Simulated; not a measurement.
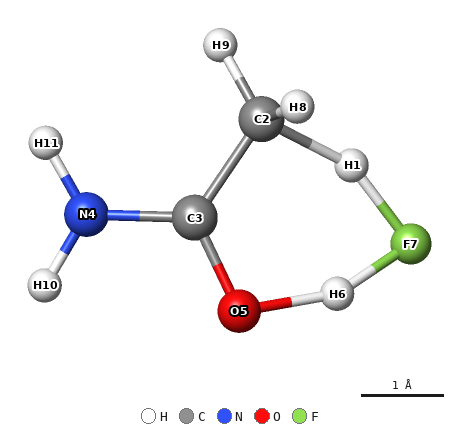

This is the input geometry for a saddle-point search of C₂H₆FNO (coarse preliminary run). A ball-and-stick model, seen face on.

The reaction that was planned forms O5–H6, H1–F7 and breaks H1–C2, H6–F7 (atoms numbered from 1 in input order).

The calculation used RKS PBE0-D4/def2-SVP.

Input
```yaml
crystal:
  periodic: [false, false, false]
  atoms:
    - {symbol: H, position_ang: [0.351243, 0.182406, 1.601204]}
    - {symbol: C, position_ang: [0.550957, -0.690474, 0.537125]}
    - {symbol: C, position_ang: [-0.120635, 0.127381, -0.464327]}
    - {symbol: N, position_ang: [-0.841428, -0.408633, -1.453246]}
    - {symbol: O, position_ang: [-0.084699, 1.395182, -0.385439]}
    - {symbol: H, position_ang: [0.175990, 1.603895, 0.843921]}
    - {symbol: F, position_ang: [0.292888, 1.324817, 2.008299]}
    - {symbol: H, position_ang: [1.642238, -0.583399, 0.436460]}
    - {symbol: H, position_ang: [0.252454, -1.745433, 0.553774]}
    - {symbol: H, position_ang: [-1.374969, 0.198992, -2.062244]}
    - {symbol: H, position_ang: [-0.844039, -1.404734, -1.615526]}
basis:
  gaussian: {orbitals: def2-SVP}
hamiltonian: {xc: pbe0, dispersion: d4}
saddle:
  f_tol: 0.04
  max_steps: 70
  order_check: false
  mode_guess:
    - [-0.1917, 1.5685, 1.1004]
    - [0.1436, -0.6277, -0.7651]
    - [0.0000, 0.0000, 0.0000]
    - [0.0000, 0.0000, 0.0000]
    - [0.2046, 0.1638, 0.9650]
    - [-0.3018, 0.0681, -1.9329]
    - [0.1452, -1.1729, 0.6326]
    - [0.0000, 0.0000, 0.0000]
    - [0.0000, 0.0000, 0.0000]
    - [0.0000, 0.0000, 0.0000]
    - [0.0000, 0.0000, 0.0000]
```

Where does the saddle-point search end?

The atom that moves furthest after the best rigid fit is H6 (0.24 Å). By element the largest moves are H 0.24 Å, F 0.09 Å, O 0.08 Å, C 0.06 Å, N 0.04 Å. Among the contacts that change: O5–H6 1.274 → 1.037 Å, H6–F7 1.203 → 1.435 Å, H1–F7 1.214 → 1.153 Å, C2–C3 1.457 → 1.418 Å. Bond angles that change, for instance: C3–C2–H8 109.8° → 113.2°, H8–C2–H9 111.4° → 113.8°, N4–C3–O5 117.5° → 115.2°. The search converged after 14 steps with a largest force component of 0.0016 eV/Å and a curvature of −7.09 eV/Å² along the mode that it followed. The run took roughly 2.9 core-minutes on a shared host.

The structure at the end:

```xyz
11

H     0.2703    0.1721    1.5756
C     0.5698   -0.7119    0.5186
C    -0.0742    0.0919   -0.4557
N    -0.8606   -0.3833   -1.4237
O    -0.0014    1.3889   -0.3868
H     0.2056    1.5820    0.6105
F     0.2481    1.2421    2.0037
H     1.6357   -0.4805    0.6337
H     0.3500   -1.7834    0.4918
H    -1.4393    0.2551   -1.9543
H    -0.9041   -1.3731   -1.6135
```

After the run, drawn alike:

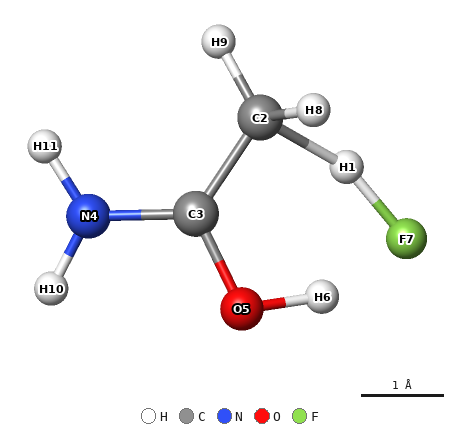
